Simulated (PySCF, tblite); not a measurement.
# C₂H₆BFO₂: bond homolysis, part 2 of 3

tblite 0.8.0 and PySCF 2.14.0. Atoms count from 0. The steps go on from the part before.

### 9 Single point (C2H5BFO2 radical): M06-2X/def2-TZVP

Geometry: PBE0-D3(BJ)/def2-SVP.

What the job is given:

```
{"job": {"kind": "sp", "xc": "M06-2X", "basis": "def2-TZVP", "grid": 3}, "charge": 0, "multiplicity": 2}
C     -2.129084     0.210856     0.458945
O     -1.452096     0.763911    -0.570157
B     -0.129004     0.547695    -0.796419
F      0.416320     1.172709    -1.835969
O      0.592929    -0.262973     0.000038
C      1.961037    -0.516783    -0.205310
H     -3.193710     0.434698     0.493476
H     -1.629241    -0.518642     1.097119
H      2.368364     0.077863    -1.036730
H      2.515958    -0.274444     0.713489
H      2.107273    -1.585242    -0.426530
```

What it wrote:

```text
coarse grid: 43560 points
cycle   1  E = -354.3655125900  dE =  9.214e-01  |g| = 5.231e-01  |ddm| = 1.741e+00
cycle   2  E = -354.3595909715  dE =  5.922e-03  |g| = 5.776e-01  |ddm| = 5.354e-01
cycle   3  E = -354.4616305237  dE = -1.020e-01  |g| = 3.575e-02  |ddm| = 2.574e-01
cycle   4  E = -354.4621344660  dE = -5.039e-04  |g| = 2.104e-02  |ddm| = 3.079e-02
cycle   5  E = -354.4622911828  dE = -1.567e-04  |g| = 7.539e-03  |ddm| = 1.348e-02
cycle   6  E = -354.4623225262  dE = -3.134e-05  |g| = 1.968e-03  |ddm| = 6.244e-03
cycle   7  E = -354.4623280933  dE = -5.567e-06  |g| = 7.326e-04  |ddm| = 3.608e-03
final grid: 133752 points
cycle   8  E = -354.4628223800  dE = -7.359e-06  |g| = 1.606e-03  |ddm| = 7.681e-03
cycle   9  E = -354.4628225247  dE = -1.447e-07  |g| = 1.635e-03  |ddm| = 1.510e-03
cycle  10  E = -354.4628232767  dE = -7.520e-07  |g| = 1.986e-04  |ddm| = 7.019e-04
cycle  11  E = -354.4628233081  dE = -3.140e-08  |g| = 1.231e-04  |ddm| = 2.449e-04
cycle  12  E = -354.4628233188  dE = -1.069e-08  |g| = 4.454e-05  |ddm| = 1.278e-04
cycle  13  E = -354.4628233207  dE = -1.915e-09  |g| = 1.841e-05  |ddm| = 6.338e-05
converged SCF energy = -354.4628233207
```

Run time: 38 s. Hardware: 1 thread of Arm Neoverse V2, shared host; peak memory 0.89 GiB.

### 10 Relaxing the molecule with GFN2-xTB

This step treats C2H6BO2 radical, labelled `CO[B]OC` (the label fixes atoms and charge, not where charge and spin sit).

What the job is given:

```
{"job": {"kind": "relax", "xc": "GFN2-xTB", "basis": "xTB"}, "charge": 0, "multiplicity": 2}
C     -2.052500     0.062600     0.545600
O     -1.429600     0.707400    -0.545700
B     -0.084500     0.519800    -0.743600
O      0.654900    -0.238700     0.034100
C      2.033600    -0.438400    -0.129200
H     -1.415700    -0.050400     1.412700
H     -2.936300     0.685200     0.827300
H     -2.419800    -0.921000     0.261000
H      2.429400     0.175800    -0.968400
H      2.564900    -0.169900     0.787800
H      2.236100    -1.497200    -0.370600
```

What it wrote:

```text
step      E/eV     max force
  0    -453.85744    2.308
  1    -453.94648    0.404
  2    -453.95281    0.240
  3    -453.95729    0.201
  4    -453.95918    0.139
  5    -453.96007    0.093
  6    -453.96074    0.089
  7    -453.96175    0.111
  8    -453.96285    0.100
  9    -453.96378    0.088
 10    -453.96440    0.058
 11    -453.96478    0.059
 12    -453.96499    0.036
 13    -453.96508    0.019
 14    -453.96511    0.014
 15    -453.96513    0.015
 16    -453.96514    0.012
 17    -453.96515    0.008
```

Step by step:

```csv
step,energy from step 0 (eV),largest force (eV/Å)
0,0.0000,2.3083
1,-0.0890,0.4040
2,-0.0954,0.2404
3,-0.0999,0.2012
4,-0.1017,0.1389
5,-0.1026,0.0928
6,-0.1033,0.0889
7,-0.1043,0.1111
8,-0.1054,0.1002
9,-0.1063,0.0876
10,-0.1070,0.0578
11,-0.1073,0.0591
12,-0.1076,0.0356
13,-0.1076,0.0188
14,-0.1077,0.0143
15,-0.1077,0.0152
16,-0.1077,0.0122
17,-0.1077,0.0077
```

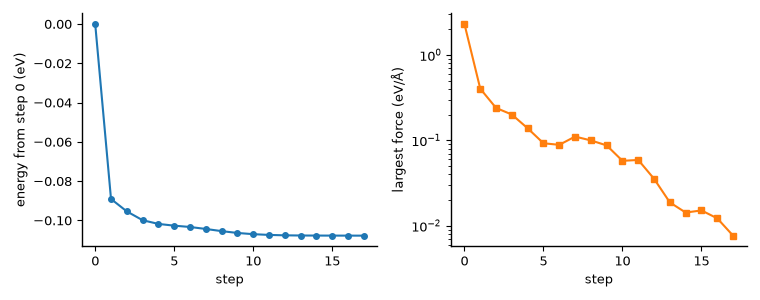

Energy and force, step by step.

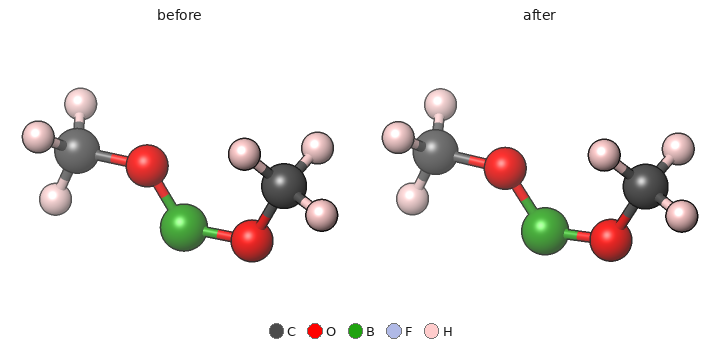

Before and after, at one scale.

Close pairs (by a distance rule), those that changed most:

```csv
bond,before (Å),after (Å),change (Å)
B2–O3,1.314,1.361,+0.047
O1–B2,1.372,1.335,-0.037
C0–H6,1.117,1.090,-0.027
C4–H8,1.113,1.094,-0.018
C0–O1,1.412,1.428,+0.016
C4–H10,1.105,1.094,-0.011
C0–H5,1.082,1.091,+0.009
C0–H7,1.088,1.092,+0.004
```

The end geometry stands in the next job.

### 11 Harmonic vibrations with GFN2-xTB

What the job is given:

```
{"job": {"kind": "ir", "xc": "GFN2-xTB", "basis": "xTB"}, "charge": 0, "multiplicity": 2}
C     -2.091896     0.059282     0.569065
O     -1.415838     0.688542    -0.520660
B     -0.114752     0.548914    -0.787359
O      0.682736    -0.217923     0.006100
C      2.057512    -0.438221    -0.144643
H     -1.421413    -0.048248     1.422387
H     -2.945489     0.684062     0.832615
H     -2.438294    -0.927444     0.255713
H      2.479448     0.160617    -0.957512
H      2.559436    -0.176827     0.790875
H      2.229019    -1.497650    -0.355733
```

What it wrote:

```text
mode    cm-1     km/mol
  1      31.9      0.06
  2      35.0      0.51
  3     144.3      6.06
  4     150.6      6.46
  5     301.3      4.07
  6     331.9     20.32
  7     544.0     19.19
  8     904.1      5.30
  9     965.5     63.91
 10    1092.1      6.00
 11    1106.5      2.95
 12    1128.5     17.68
 13    1139.0      0.42
 14    1195.6     46.98
 15    1235.8    566.49
 16    1379.1     21.79
 17    1413.5      6.70
 18    1460.2      2.90
 19    1469.9      4.11
 20    1473.5      2.54
 21    1478.2      5.31
 22    2929.4     51.57
 23    2946.6     35.20
 24    2962.4     42.68
 25    2964.6     34.84
 26    2981.0     24.00
 27    2988.9     25.62
ZPE 219.833  H(298)-E 241.006  G(298)-E 137.817 kJ/mol  S 346.10 J/(mol K)
```

The strongest bands and the atoms that carry them (share of the mass-weighted mode):

```csv
cm⁻¹,km/mol,atoms
966,63.9,"B2 37 %, C4 26 %, O3 20 %"
1196,47.0,"B2 37 %, O1 27 %, O3 13 %"
1236,566.5,"B2 41 %, O3 34 %, C4 10 %"
2929,51.6,H8 89 %
2947,35.2,"H10 61 %, H9 30 %"
2962,42.7,"H9 63 %, H10 30 %"
2965,34.8,H7 87 %
2989,25.6,H6 92 %
```

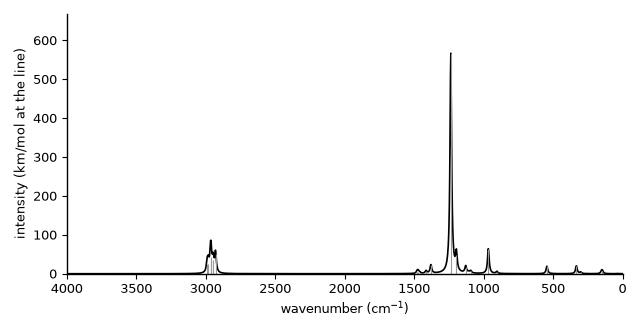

The infrared spectrum from these modes, unscaled. Lines are broadened to a width of 14 cm⁻¹ (Lorentzian).

### 12 Relaxing the molecule at PBE0-D3(BJ)/def2-SVP

This step treats C2H6BO2 radical, labelled `CO[B]OC` (the label fixes atoms and charge, not where charge and spin sit).

The job, as its differences from that of step 11:

```diff
@@ -1,2 +1,2 @@
-{"job": {"kind": "ir", "xc": "GFN2-xTB", "basis": "xTB"}, "charge": 0, "multiplicity": 2}
+{"job": {"xc": "PBE0", "basis": "def2-SVP", "d3": "d3bj", "grid": 1, "kind": "geom"}, "charge": 0, "multiplicity": 2}
 C     -2.091896     0.059282     0.569065
```

What it wrote:

```text
step   0  E = -254.64298379  max force = 0.012626
step   1  E = -254.64379171  max force = 0.007094
step   2  E = -254.64406762  max force = 0.002053
step   3  E = -254.64408691  max force = 0.000723
step   4  E = -254.64409154  max force = 0.000339
optimisation converged
```

Run time: 20 s. Hardware: 1 thread of Arm Neoverse V2, shared host.

Relaxation path:

```csv
step,energy from step 0 (eV),largest force component (eV/Å)
0,0.0000,0.6493
1,-0.0220,0.3648
2,-0.0295,0.1056
3,-0.0300,0.0372
4,-0.0301,0.0174
```

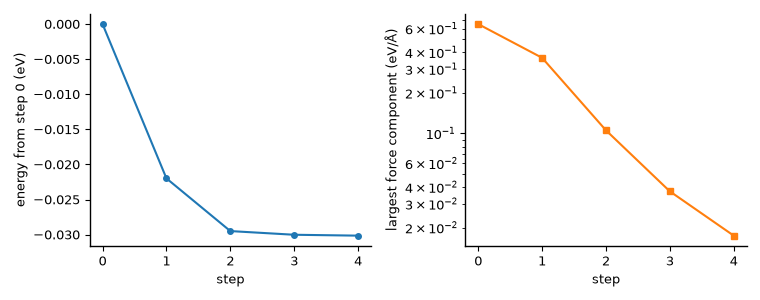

Energy and largest force along the relaxation.

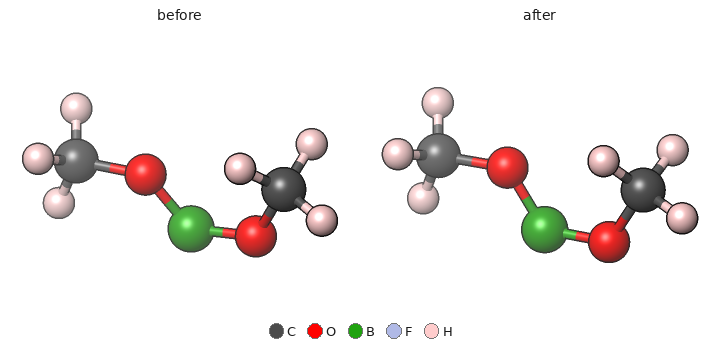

The geometry before (left) and after (right).

Close pairs (by a distance rule), those that changed most:

```csv
bond,before (Å),after (Å),change (Å)
B2–O3,1.361,1.348,-0.014
C0–O1,1.428,1.415,-0.013
C0–H5,1.091,1.101,+0.010
C0–H7,1.092,1.102,+0.010
C0–H6,1.090,1.099,+0.009
C4–H9,1.093,1.101,+0.008
C4–H8,1.094,1.102,+0.007
C4–H10,1.094,1.100,+0.007
```

The final coordinates are the input of the step that follows.

```csv
at the end point,value
point group (found at 0.08 Å tolerance),C1
"rotational constants (GHz, main isotopes)","18.447, 2.736, 2.458"
dipole moment (D),1.89
⟨S²⟩,0.753
```

### 13 Single point (C₂H₆BO₂ radical): M06-2X/def2-TZVP

Geometry: PBE0-D3(BJ)/def2-SVP.

What the job is given:

```
{"job": {"kind": "sp", "xc": "M06-2X", "basis": "def2-TZVP", "grid": 3}, "charge": 0, "multiplicity": 2}
C     -2.081756     0.107893     0.547654
O     -1.341608     0.887538    -0.372564
B     -0.042899     0.662085    -0.604258
O      0.655227    -0.308611     0.017647
C      2.032488    -0.510263    -0.177155
H     -1.476799    -0.155527     1.428794
H     -2.957682     0.690318     0.864790
H     -2.430509    -0.822777     0.072286
H      2.418941     0.092539    -1.014460
H      2.582139    -0.238256     0.737753
H      2.216318    -1.574656    -0.387692
```

What it wrote:

```text
coarse grid: 40736 points
cycle   1  E = -255.0292861438  dE =  7.178e-01  |g| = 4.822e-01  |ddm| = 1.716e+00
cycle   2  E = -255.0089548206  dE =  2.033e-02  |g| = 5.779e-01  |ddm| = 5.428e-01
cycle   3  E = -255.1200851020  dE = -1.111e-01  |g| = 3.595e-02  |ddm| = 2.823e-01
cycle   4  E = -255.1209801843  dE = -8.951e-04  |g| = 1.009e-02  |ddm| = 6.684e-02
cycle   5  E = -255.1210839729  dE = -1.038e-04  |g| = 5.373e-03  |ddm| = 2.021e-02
cycle   6  E = -255.1211043035  dE = -2.033e-05  |g| = 2.347e-03  |ddm| = 9.715e-03
cycle   7  E = -255.1211087005  dE = -4.397e-06  |g| = 1.125e-03  |ddm| = 4.100e-03
final grid: 129296 points
cycle   8  E = -255.1216022155  dE = -6.525e-06  |g| = 1.581e-03  |ddm| = 8.809e-03
cycle   9  E = -255.1216018332  dE =  3.824e-07  |g| = 2.061e-03  |ddm| = 2.038e-03
cycle  10  E = -255.1216032443  dE = -1.411e-06  |g| = 1.503e-04  |ddm| = 9.774e-04
cycle  11  E = -255.1216032692  dE = -2.489e-08  |g| = 1.071e-04  |ddm| = 2.735e-04
cycle  12  E = -255.1216032775  dE = -8.340e-09  |g| = 3.375e-05  |ddm| = 1.433e-04
converged SCF energy = -255.1216032775
```

It took 26 s on 1 thread of Arm Neoverse V2, shared host; peak memory 0.85 GiB.

### 14 Geometry optimisation with GFN2-xTB

This step treats CH₃BFO radical, labelled `CO[B]F` (the label fixes atoms and charge, not where charge and spin sit).

What the job is given:

```
{"job": {"kind": "relax", "xc": "GFN2-xTB", "basis": "xTB"}, "charge": 0, "multiplicity": 2}
B     -0.085700     0.521200    -0.752100
F      0.424100     1.170800    -1.812800
O      0.674800    -0.261000     0.057900
C      2.034400    -0.419900    -0.161100
H      2.417100     0.178800    -0.955900
H      2.563300    -0.169000     0.773700
H      2.243400    -1.487400    -0.374700
```

What it wrote:

```text
step      E/eV     max force
  0    -372.55621    2.229
  1    -372.63645    0.405
  2    -372.64190    0.284
  3    -372.64706    0.108
  4    -372.64745    0.102
  5    -372.64841    0.082
  6    -372.64907    0.103
  7    -372.64993    0.092
  8    -372.65037    0.071
  9    -372.65070    0.058
 10    -372.65104    0.073
 11    -372.65143    0.090
 12    -372.65171    0.065
 13    -372.65185    0.032
 14    -372.65191    0.026
 15    -372.65196    0.023
 16    -372.65199    0.020
 17    -372.65201    0.011
 18    -372.65201    0.008
```

Relaxation path:

```csv
step,energy from step 0 (eV),largest force (eV/Å)
0,0.0000,2.2291
1,-0.0802,0.4048
2,-0.0857,0.2840
3,-0.0908,0.1076
4,-0.0912,0.1022
5,-0.0922,0.0823
6,-0.0929,0.1029
7,-0.0937,0.0916
8,-0.0942,0.0712
9,-0.0945,0.0575
10,-0.0948,0.0732
11,-0.0952,0.0898
12,-0.0955,0.0649
13,-0.0956,0.0324
14,-0.0957,0.0258
15,-0.0957,0.0231
16,-0.0958,0.0205
17,-0.0958,0.0109
18,-0.0958,0.0081
```

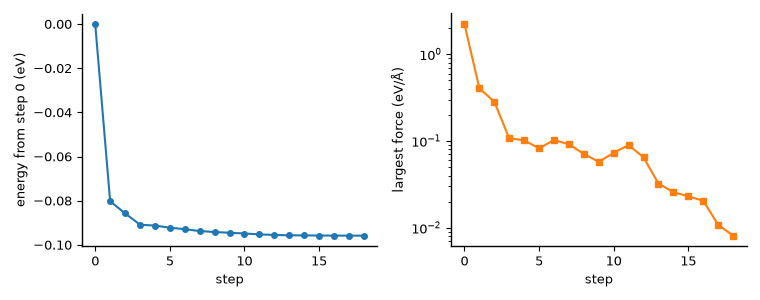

Energy and largest force along the relaxation.

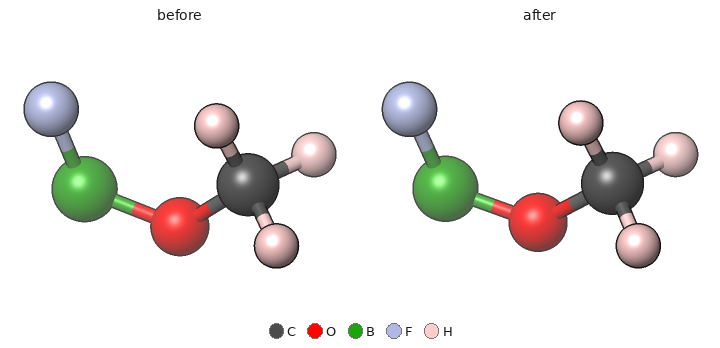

The geometry before (left) and after (right).

Distances of close pairs at the start and the end, largest changes first:

```csv
bond,before (Å),after (Å),change (Å)
B0–O2,1.359,1.312,-0.047
O2–C3,1.386,1.432,+0.046
C3–H4,1.066,1.090,+0.024
C3–H6,1.109,1.090,-0.019
C3–H5,1.103,1.090,-0.013
B0–F1,1.344,1.351,+0.007
```

The next job starts from the end point, and lists it.

### 15 Harmonic vibrations with GFN2-xTB

What the job is given:

```
{"job": {"kind": "ir", "xc": "GFN2-xTB", "basis": "xTB"}, "charge": 0, "multiplicity": 2}
B     -0.111770     0.510621    -0.744595
F      0.376185     1.187820    -1.807127
O      0.668021    -0.226837     0.009816
C      2.075456    -0.438470    -0.149116
H      2.469353     0.169529    -0.963883
H      2.560917    -0.172927     0.789739
H      2.233308    -1.496105    -0.359920
```

What it wrote:

```text
mode    cm-1     km/mol
  1      86.8      0.04
  2     204.8      9.47
  3     345.4     26.21
  4     565.8     18.04
  5     891.5     13.59
  6    1058.0    167.52
  7    1090.8      1.93
  8    1108.8     11.70
  9    1284.9    247.76
 10    1391.4     58.91
 11    1454.7      4.99
 12    1457.5      8.74
 13    2990.1     16.99
 14    2994.0     19.19
 15    2997.6     15.76
ZPE 119.161  H(298)-E 134.397  G(298)-E 45.948 kJ/mol  S 296.66 J/(mol K)
```

The strongest bands and the atoms that carry them (share of the mass-weighted mode):

```csv
cm⁻¹,km/mol,atoms
345,26.2,"B0 54 %, O2 30 %"
566,18.0,"O2 45 %, F1 26 %, B0 21 %"
1058,167.5,"B0 57 %, F1 32 %"
1285,247.8,"B0 47 %, O2 28 %, H4 11 %"
1391,58.9,"H4 24 %, H6 23 %, H5 23 %, O2 12 %"
2990,17.0,H4 89 %
2994,19.2,"H6 73 %, H5 18 %"
2998,15.8,"H5 71 %, H6 18 %"
```

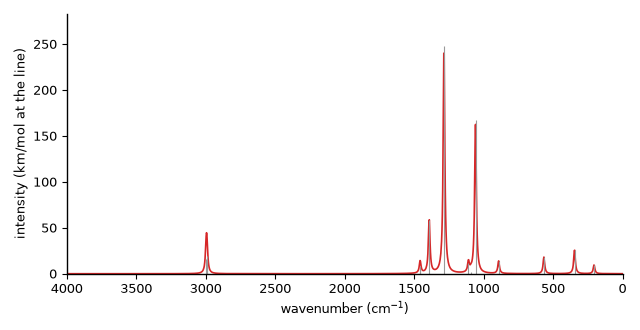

The infrared spectrum from these modes, unscaled. Lines are broadened to a width of 14 cm⁻¹ (Lorentzian).

### 16 Optimising the geometry at PBE0-D3(BJ)/def2-SVP

This step treats CH3BFO radical, labelled `CO[B]F` (the label fixes atoms and charge, not where charge and spin sit).

The job, as its differences from that of step 15:

```diff
@@ -1,2 +1,2 @@
-{"job": {"kind": "ir", "xc": "GFN2-xTB", "basis": "xTB"}, "charge": 0, "multiplicity": 2}
+{"job": {"xc": "PBE0", "basis": "def2-SVP", "d3": "d3bj", "grid": 1, "kind": "geom"}, "charge": 0, "multiplicity": 2}
 B     -0.111770     0.510621    -0.744595
```

What it wrote:

```text
step   0  E = -239.40665226  max force = 0.022658
step   1  E = -239.40740727  max force = 0.008649
step   2  E = -239.40796505  max force = 0.002339
step   3  E = -239.40797918  max force = 0.000839
step   4  E = -239.40797136  max force = 0.000713
step   5  E = -239.40796120  max force = 0.001079
step   6  E = -239.40796683  max force = 0.000754
step   7  E = -239.40796990  max force = 0.000566
step   8  E = -239.40796994  max force = 0.000486
step   9  E = -239.40796995  max force = 0.000434
step  10  E = -239.40796994  max force = 0.000384
optimisation converged
```

Wall time 17 s (1 thread of Arm Neoverse V2, shared host).

Step by step:

```csv
step,energy from step 0 (eV),largest force component (eV/Å)
0,0.0000,1.1651
1,-0.0205,0.4447
2,-0.0357,0.1203
3,-0.0361,0.0431
4,-0.0359,0.0367
5,-0.0356,0.0555
6,-0.0358,0.0388
7,-0.0359,0.0291
8,-0.0359,0.0250
9,-0.0359,0.0223
10,-0.0359,0.0197
```

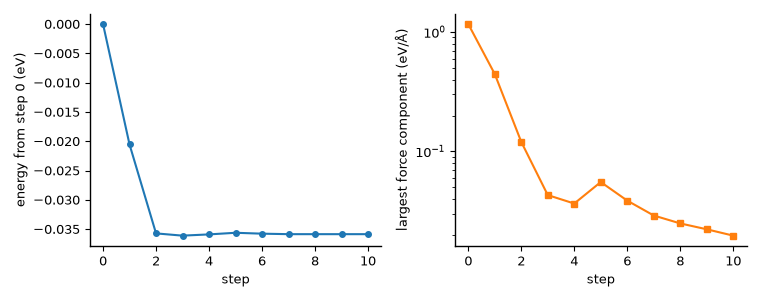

Energy and largest force along the relaxation.

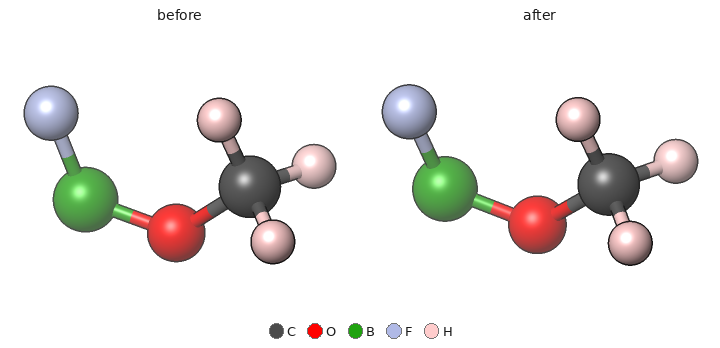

Before and after, at one scale.

Distances of close pairs at the start and the end, largest changes first:

```csv
bond,before (Å),after (Å),change (Å)
B0–F1,1.351,1.325,-0.026
B0–O2,1.312,1.329,+0.017
O2–C3,1.432,1.419,-0.013
C3–H5,1.090,1.099,+0.010
C3–H4,1.090,1.100,+0.010
C3–H6,1.090,1.099,+0.010
```

The next job starts from the end point, and lists it.

```csv
at the end point,value
point group (found at 0.08 Å tolerance),Cs
"rotational constants (GHz, main isotopes)","22.053, 5.918, 4.808"
dipole moment (D),2.13
⟨S²⟩,0.752
```

### 17 Single point (CH3BFO radical): M06-2X/def2-TZVP

Geometry: PBE0-D3(BJ)/def2-SVP.

What the job is given:

```
{"job": {"kind": "sp", "xc": "M06-2X", "basis": "def2-TZVP", "grid": 3}, "charge": 0, "multiplicity": 2}
B     -0.074399     0.515368    -0.828843
F      0.471742     1.304596    -1.742688
O      0.626349    -0.314495    -0.063313
C      2.035752    -0.457263    -0.140680
H      2.464957     0.188369    -0.920738
H      2.473124    -0.196172     0.833651
H      2.273794    -1.507467    -0.362491
```

What it wrote:

```text
coarse grid: 28256 points
cycle   1  E = -239.7849986660  dE =  5.018e-01  |g| = 4.377e-01  |ddm| = 1.423e+00
cycle   2  E = -239.7740551524  dE =  1.094e-02  |g| = 5.238e-01  |ddm| = 4.469e-01
cycle   3  E = -239.8598977364  dE = -8.584e-02  |g| = 3.596e-02  |ddm| = 2.170e-01
cycle   4  E = -239.8605511861  dE = -6.534e-04  |g| = 2.375e-02  |ddm| = 5.281e-02
cycle   5  E = -239.8607702578  dE = -2.191e-04  |g| = 7.676e-03  |ddm| = 1.710e-02
cycle   6  E = -239.8608048228  dE = -3.456e-05  |g| = 2.093e-03  |ddm| = 9.359e-03
cycle   7  E = -239.8608085029  dE = -3.680e-06  |g| = 8.538e-04  |ddm| = 3.800e-03
final grid: 85936 points
cycle   8  E = -239.8612135732  dE = -4.109e-06  |g| = 1.542e-03  |ddm| = 5.568e-03
cycle   9  E = -239.8612135333  dE =  3.991e-08  |g| = 1.696e-03  |ddm| = 1.472e-03
cycle  10  E = -239.8612143712  dE = -8.379e-07  |g| = 1.389e-04  |ddm| = 7.385e-04
cycle  11  E = -239.8612143898  dE = -1.862e-08  |g| = 8.454e-05  |ddm| = 1.680e-04
cycle  12  E = -239.8612143961  dE = -6.329e-09  |g| = 2.912e-05  |ddm| = 8.814e-05
converged SCF energy = -239.8612143961
```

Run time: 12 s. Hardware: 1 thread of Arm Neoverse V2, shared host; peak memory 0.64 GiB.

(Continued in part 3 of 3.)
